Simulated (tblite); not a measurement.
Run report: CH$_{11}$FSi$_{4}$, geometry relaxation (part 1 of 2)

System: CH$_{11}$FSi$_{4}$.
Method: GFN2-xTB geometry optimisation, gas phase (tblite 0.8.0).

It belongs to a series of runs on one base structure; here: constitutional isomer.

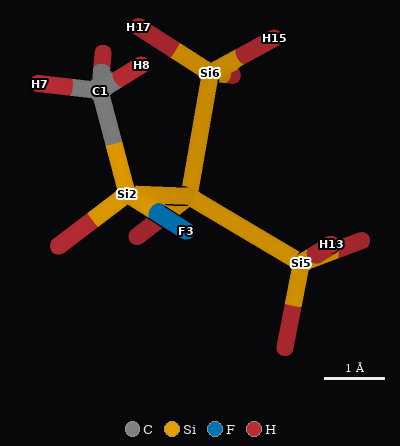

The structure as given in the input (stick view, seen at a tilt; atoms are numbered from 1 in the order of the input).

Input:
```
{"job": {"kind": "relax", "xc": "GFN2-xTB", "basis": "xTB"}, "charge": 0, "multiplicity": 1}
C     -2.254700    -0.864000     0.200600
Si    -0.635900    -1.474200    -0.428600
F      0.051900    -2.618600     0.653300
Si     0.695500     0.310500    -0.691900
Si     2.609400    -0.187700     0.356300
Si    -0.296000     2.120000     0.164200
H     -3.138300    -1.335700    -0.301600
H     -2.339700    -1.083500     1.290500
H     -2.371100     0.228400     0.062400
H     -0.751300    -2.145400    -1.721600
H      0.898600     0.512000    -2.130900
H      3.447500    -0.977400    -0.540000
H      2.293000    -0.977700     1.547200
H      3.315500     1.025300     0.773100
H     -0.257400     2.028200     1.631700
H      0.421200     3.316100    -0.309500
H     -1.695200     2.135700    -0.266300
```

The first line tells a small driver script what to run in tblite; the rest is the geometry in Å.

Launched with:
```bash
OMP_NUM_THREADS=1 python <driver script> task.json out
```

What the program printed:
```
step      E/eV     max force
  0    -527.81030    2.138
  1    -527.99241    1.176
  2    -528.05955    0.683
  3    -528.09631    0.915
  4    -528.21281    0.889
  5    -528.26939    0.597
  6    -528.31403    0.488
  7    -528.34117    0.388
  8    -528.36426    0.427
  9    -528.38225    0.335
 10    -528.40007    0.380
 11    -528.41493    0.324
 12    -528.42473    0.202
 13    -528.43076    0.156
 14    -528.43469    0.127
 15    -528.43776    0.161
 16    -528.44054    0.167
 17    -528.44323    0.141
 18    -528.44587    0.131
 19    -528.44833    0.135
 20    -528.45042    0.111
 21    -528.45249    0.132
 22    -528.45491    0.148
 23    -528.45733    0.153
 24    -528.45915    0.115
 25    -528.46056    0.102
 26    -528.46220    0.120
 27    -528.46456    0.169
 28    -528.46748    0.169
 29    -528.46977    0.132
 30    -528.47097    0.086
 31    -528.47177    0.090
 32    -528.47265    0.098
 33    -528.47363    0.107
 34    -528.47448    0.082
 35    -528.47515    0.074
 36    -528.47585    0.093
 37    -528.47684    0.145
 38    -528.47805    0.153
 39    -528.47906    0.100
 40    -528.47975    0.066
 41    -528.48039    0.079
 42    -528.48119    0.105
 43    -528.48215    0.125
 44    -528.48292    0.084
 45    -528.48329    0.038
 46    -528.48348    0.040
 47    -528.48367    0.043
 48    -528.48387    0.040
 49    -528.48403    0.030
 50    -528.48416    0.030
 51    -528.48429    0.029
 52    -528.48446    0.034
 53    -528.48468    0.033
 54    -528.48489    0.030
 55    -528.48505    0.028
 56    -528.48520    0.029
 57    -528.48536    0.031
 58    -528.48558    0.036
 59    -528.48588    0.049
 60    -528.48624    0.062
 61    -528.48661    0.055
 62    -528.48691    0.034
 63    -528.48716    0.036
 64    -528.48744    0.041
 65    -528.48787    0.069
 66    -528.48860    0.089
 67    -528.48975    0.090
 68    -528.49118    0.078
 69    -528.49111    0.171
 70    -528.49220    0.104
 71    -528.49299    0.041
 72    -528.49320    0.043
 73    -528.49387    0.086
 74    -528.49446    0.092
 75    -528.49576    0.109
 76    -528.49698    0.117
 77    -528.49715    0.131
 78    -528.49811    0.060
 79    -528.49842    0.040
 80    -528.49968    0.069
 81    -528.50030    0.075
 82    -528.50135    0.076
 83    -528.50189    0.072
 84    -528.50254    0.058
 85    -528.50300    0.053
 86    -528.50322    0.085
 87    -528.50367    0.044
 88    -528.50398    0.047
 89    -528.50447    0.056
 90    -528.50471    0.057
 91    -528.50516    0.050
 92    -528.50556    0.044
 93    -528.50591    0.035
 94    -528.50606    0.019
 95    -528.50612    0.020
 96    -528.50617    0.023
 97    -528.50622    0.020
 98    -528.50639    0.031
 99    -528.50648    0.024
100    -528.50655    0.014
101    -528.50658    0.012
102    -528.50660    0.012
103    -528.50663    0.011
104    -528.50667    0.016
105    -528.50673    0.017
106    -528.50678    0.013
107    -528.50680    0.010
108    -528.50681    0.010
109    -528.50682    0.009
```

Trajectory as extended XYZ (Å, eV, eV/Å), 13 of the 110 frames kept, from step=0 to step=109:
```
17
Properties=species:S:1:pos:R:3:forces:R:3 step=0 energy=-527.81030
C    -2.2547   -0.8640    0.2006   -1.9850   0.0280   0.7950
Si   -0.6359   -1.4742   -0.4286    1.0400  -1.8460   0.0870
F     0.0519   -2.6186    0.6533   -0.8860   1.1560  -1.1850
Si    0.6955    0.3105   -0.6919    0.3500  -0.0500  -0.6860
Si    2.6094   -0.1877    0.3563    0.9680  -0.1890   0.4170
Si   -0.2960    2.1200    0.1642   -0.1550   1.0470   0.3220
H    -3.1383   -1.3357   -0.3016    0.7500   0.3240   0.5220
H    -2.3397   -1.0835    1.2905   -0.1120   0.2440  -0.7760
H    -2.3711    0.2284    0.0624    0.0260  -0.8260   0.1640
H    -0.7513   -2.1454   -1.7216   -0.1270  -0.4180   0.2030
H     0.8986    0.5120   -2.1309    0.0250  -0.0100  -0.1760
H     3.4475   -0.9774   -0.5400    0.2120  -0.0260   0.1060
H     2.2930   -0.9777    1.5472    0.1810   0.0410   0.0170
H     3.3155    1.0253    0.7731    0.1420  -0.0730   0.0500
H    -0.2574    2.0282    1.6317   -0.0910   0.1950  -0.1240
H     0.4212    3.3161   -0.3095   -0.2980  -0.0090   0.2110
H    -1.6952    2.1357   -0.2663   -0.0400   0.4140   0.0550
17
Properties=species:S:1:pos:R:3:forces:R:3 step=9 energy=-528.38225
C    -2.3347   -0.9309    0.2301    0.1880  -0.0460  -0.1690
Si   -0.6817   -1.5004   -0.5587   -0.2000  -0.1720   0.2070
F    -0.0699   -2.5561    0.5293    0.0170   0.1030  -0.1110
Si    0.7594    0.3199   -0.7364   -0.1990  -0.2090   0.0870
Si    2.7281   -0.1991    0.3696    0.1450   0.0080   0.0250
Si   -0.2921    2.1883    0.1509   -0.0810   0.2640   0.0800
H    -3.1906   -1.4044   -0.2451    0.0070   0.0600   0.0750
H    -2.4044   -1.1157    1.3047    0.1520  -0.0680  -0.2740
H    -2.4123    0.1439    0.0804   -0.2560  -0.0950   0.0470
H    -0.8487   -2.4044   -1.7073   -0.1050   0.0940   0.1540
H     0.9316    0.5140   -2.1942    0.0880   0.0560   0.0050
H     3.6126   -1.0106   -0.4779    0.0280   0.0930   0.1230
H     2.4094   -0.9738    1.5750    0.0780   0.0450  -0.0750
H     3.4436    1.0091    0.8180    0.0130  -0.1430  -0.0710
H    -0.2977    2.1373    1.6235    0.0200   0.0150  -0.1390
H     0.3469    3.4497   -0.2397   -0.0100  -0.0320   0.0440
H    -1.7066    2.3451   -0.2332    0.1130   0.0270  -0.0090
17
Properties=species:S:1:pos:R:3:forces:R:3 step=18 energy=-528.44587
C    -2.3659   -0.9554    0.1958    0.0380  -0.0110  -0.0030
Si   -0.7149   -1.5167   -0.5727   -0.1100   0.0660  -0.0250
F    -0.0646   -2.5412    0.5143   -0.0100   0.0280  -0.0130
Si    0.7303    0.3032   -0.7044    0.0300   0.0130   0.1080
Si    2.7479   -0.1997    0.3623    0.0530  -0.0090   0.0320
Si   -0.2885    2.2347    0.1438   -0.0070   0.0180   0.0250
H    -3.2343   -1.4430   -0.2395    0.0630  -0.0630   0.0790
H    -2.3484   -1.1689    1.2621   -0.1030  -0.0380  -0.0410
H    -2.5185    0.1155    0.0877    0.0030  -0.0420  -0.0200
H    -0.9440   -2.4452   -1.6804   -0.0120   0.0320   0.0060
H     0.9741    0.5276   -2.1481    0.0260   0.0120  -0.0320
H     3.6852   -0.9939   -0.4413   -0.0540   0.0340   0.0060
H     2.4672   -0.9718    1.5765    0.0320   0.0240  -0.0290
H     3.4951    0.9901    0.7952   -0.0420  -0.0160  -0.0380
H    -0.2950    2.1710    1.6121   -0.0060   0.0280  -0.0520
H     0.3633    3.4972   -0.2218    0.0120  -0.0750   0.0040
H    -1.6963    2.4084   -0.2525    0.0870   0.0000  -0.0090
17
Properties=species:S:1:pos:R:3:forces:R:3 step=27 energy=-528.46456
C    -2.4002   -0.9892    0.1996   -0.0090  -0.0220  -0.0020
Si   -0.7395   -1.4862   -0.5826   -0.1300   0.0010  -0.0200
F    -0.0697   -2.5029    0.4930    0.0490  -0.1080   0.0670
Si    0.7366    0.2992   -0.6661    0.0180   0.0490   0.1140
Si    2.7624   -0.1990    0.3741    0.0400  -0.0300   0.0260
Si   -0.2633    2.2428    0.1514   -0.0230   0.0240   0.0160
H    -3.2392   -1.5321   -0.2272    0.0100   0.0260   0.0090
H    -2.3851   -1.2069    1.2645   -0.0130   0.0450  -0.0130
H    -2.5969    0.0731    0.0784   -0.0530  -0.0630   0.0260
H    -0.9992   -2.4075   -1.6879    0.0440   0.0140  -0.0480
H     1.0144    0.5407   -2.0935    0.0190   0.0160  -0.1670
H     3.6827   -0.9788   -0.4600   -0.0280   0.0090   0.0110
H     2.5224   -0.9728    1.5952    0.0460   0.0430  -0.0260
H     3.4940    1.0153    0.7586   -0.0150  -0.0210   0.0120
H    -0.3028    2.2138    1.6177   -0.0170   0.0250  -0.0210
H     0.4279    3.4752   -0.2311    0.0230  -0.0140   0.0050
H    -1.6515    2.4275   -0.2953    0.0370   0.0060   0.0100
17
Properties=species:S:1:pos:R:3:forces:R:3 step=36 energy=-528.47585
C    -2.4407   -1.0250    0.2065   -0.0190  -0.0110   0.0180
Si   -0.7597   -1.4754   -0.5716   -0.0880   0.0270  -0.0110
F    -0.0794   -2.5238    0.4725   -0.0190  -0.0250   0.0010
Si    0.7403    0.3026   -0.6483   -0.0240  -0.0180   0.0880
Si    2.7752   -0.1968    0.3788    0.0120  -0.0070   0.0110
Si   -0.2391    2.2603    0.1581   -0.0010  -0.0070  -0.0140
H    -3.2610   -1.6058   -0.2069    0.0370  -0.0200  -0.0240
H    -2.4248   -1.2199    1.2753    0.0380   0.0090   0.0130
H    -2.6942    0.0235    0.0741    0.0420  -0.0190  -0.0290
H    -0.9945   -2.3540   -1.7194    0.0290   0.0220   0.0040
H     1.0321    0.5426   -2.0829   -0.0270  -0.0150  -0.0260
H     3.6754   -0.9737   -0.4771    0.0020   0.0070   0.0060
H     2.6016   -0.9564    1.6179   -0.0140   0.0040  -0.0200
H     3.4959    1.0269    0.7482    0.0200   0.0080  -0.0090
H    -0.3256    2.2714    1.6214    0.0070  -0.0020  -0.0080
H     0.5021    3.4600   -0.2312    0.0020   0.0200   0.0070
H    -1.6106    2.4555   -0.3262    0.0030   0.0280  -0.0070
17
Properties=species:S:1:pos:R:3:forces:R:3 step=45 energy=-528.48329
C    -2.4690   -1.0631    0.2130   -0.0040   0.0150  -0.0030
Si   -0.7786   -1.4705   -0.5576   -0.0160  -0.0120   0.0020
F    -0.1285   -2.5726    0.4484    0.0110  -0.0280   0.0080
Si    0.7278    0.2982   -0.5928    0.0140  -0.0170  -0.0160
Si    2.7904   -0.1876    0.3831    0.0150  -0.0050   0.0100
Si   -0.2194    2.2887    0.1535   -0.0130   0.0150   0.0210
H    -3.2643   -1.6887   -0.1834    0.0220  -0.0190   0.0240
H    -2.4359   -1.2188    1.2882   -0.0020  -0.0070  -0.0110
H    -2.7585   -0.0302    0.0445    0.0120   0.0130  -0.0270
H    -0.9631   -2.2806   -1.7624   -0.0170   0.0020   0.0070
H     0.9907    0.5068   -2.0401    0.0070   0.0090  -0.0170
H     3.6771   -0.9638   -0.4872   -0.0100  -0.0020  -0.0040
H     2.6476   -0.9447    1.6272   -0.0120   0.0030  -0.0020
H     3.5223    1.0380    0.7253   -0.0020   0.0050  -0.0020
H    -0.3366    2.3159    1.6130   -0.0070   0.0010   0.0300
H     0.5639    3.4662   -0.2206    0.0050   0.0110  -0.0090
H    -1.5728    2.5188   -0.3630   -0.0030   0.0150  -0.0110
17
Properties=species:S:1:pos:R:3:forces:R:3 step=54 energy=-528.48489
C    -2.4651   -1.0678    0.2131   -0.0050   0.0070   0.0000
Si   -0.7735   -1.4786   -0.5507   -0.0230   0.0010  -0.0190
F    -0.1355   -2.6002    0.4417    0.0160   0.0030  -0.0030
Si    0.7249    0.2994   -0.5897    0.0190  -0.0210   0.0000
Si    2.7910   -0.1846    0.3828    0.0000  -0.0060   0.0060
Si   -0.2182    2.2939    0.1618   -0.0100   0.0100  -0.0040
H    -3.2538   -1.7105   -0.1696    0.0200   0.0030   0.0220
H    -2.4322   -1.2023    1.2911   -0.0040   0.0190  -0.0070
H    -2.7596   -0.0403    0.0183   -0.0010  -0.0150  -0.0030
H    -0.9726   -2.2714   -1.7641    0.0040  -0.0110  -0.0040
H     0.9850    0.5057   -2.0395   -0.0030   0.0080   0.0110
H     3.6714   -0.9661   -0.4902   -0.0120   0.0060   0.0110
H     2.6418   -0.9406    1.6281    0.0010   0.0140  -0.0160
H     3.5260    1.0408    0.7215   -0.0080  -0.0130  -0.0030
H    -0.3449    2.3248    1.6219   -0.0020  -0.0020  -0.0050
H     0.5705    3.4670   -0.2169    0.0230   0.0030   0.0110
H    -1.5623    2.5428   -0.3704   -0.0150  -0.0080   0.0040
```

Time and hardware: the GFN2-xTB geometry optimisation behind this (17 atoms in its input) took 3.2 s (wall time) on one thread of Intel Xeon at 2.5 GHz, with a peak memory of 0.18 GiB. The host was shared with other jobs.
